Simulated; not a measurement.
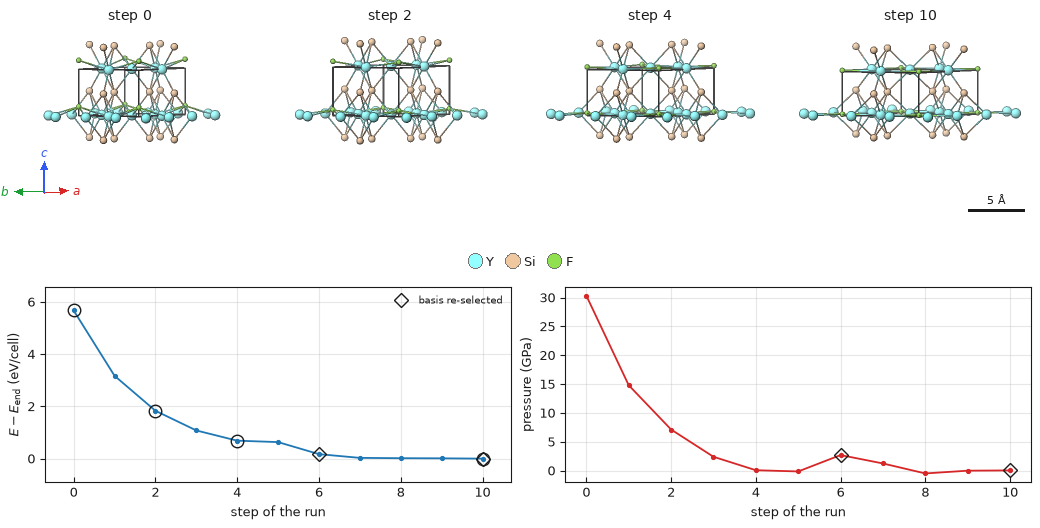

Frames of a relaxation of solid Y₃Si₂F (a generated structure, set up in P6mm) (coarse preliminary run), marked on the history of the run. Style: ball-and-stick. Shown: the cell of the calculation, from a free direction.

Theory: DFT PBE, scalar-relativistic, plane waves, PAW. Settings: plane-wave cutoff 420 eV; k-point mesh 6 × 6 × 4; occupations gaussian; smearing width 0.1 eV; no spin polarisation; cell and atoms relaxed; force threshold 0.04 eV/Å; at most 70 steps.

**What happens along the run?**

The energy falls by 5.670 eV per cell of the calculation in 8 accepted moves (10 points after the start). Largest force component: 1.9 eV/Å at the start, 0.00046 eV/Å at the end. The pressure goes from 30.33 to 0.03 GPa. The SCF was repeated twice at an unchanged geometry on a basis and grid sized afresh for the cell, which shifted the energy by 0.461 eV per cell of the calculation at most. The largest move relative to the cell is that of the F atom, 0.65 Å along −c. Largest moves by element: F 0.65 Å, Y 0.13 Å, Si 0.13 Å. The drawn cell changes as follows: a = b 5.642 → 7.179 Å (+27.2 %), c 4.167 → 3.928 Å (−5.7 %); the volume changes by +52.6 %. Some distances before and after: Y–Y 2.821 → 3.590 Å, F–Y 2.939 → 3.590 Å, Si–Y 2.641 → 2.855 Å. Bond angles that change, for instance: Y–Si–Y 104.0° → 86.9°, Si–Y–Si 104.0° → 86.9°, Si–Y–Si 76.2° → 93.1°. The space group (tolerance 0.01 Å) goes from P6mm (No. 183) to P6/mmm (No. 191). Cost: 95 s on 1 thread of Arm Neoverse V2 (shared host), peak memory 0.41 GiB. Energy changes below include the shifts from bases selected anew. From step 0 to 2: the F atom moves most (0.32 Å), volume +25.5 %, energy −3.839 eV per cell of the calculation. From step 2 to 4: the F atom moves most (0.26 Å), volume +12.7 %, energy −1.145 eV per cell of the calculation. From step 4 to 10: the F atom moves most (0.10 Å), volume +7.9 %, energy −0.687 eV per cell of the calculation.

```
step  E − E(0), meV/atom  largest force component, eV/Å  pressure, GPa  volume, Å³/atom                      note
   0                0.00                         1.8687          30.33           19.150                          
   1             -416.72                         1.4697          14.80           21.859                          
   2             -639.79                         0.9221           7.12           24.032                          
   3             -765.43                         0.4879           2.40           25.870                          
   4             -830.55                         0.1957           0.07           27.075                          
   5             -839.66                         0.0370          -0.15           27.309                          
   6             -916.55                         0.0362           2.69           27.309  same geometry, new basis
   7             -940.27                         0.0335           1.24           28.414                          
   8             -942.38                         0.0042          -0.49           29.525                          
   9             -943.15                         0.0005          -0.01           29.225                          
  10             -945.06                         0.0005           0.03           29.225  same geometry, new basis
```

Limits of the set-up: the k-point mesh may be coarse for a cell with partly filled bands.
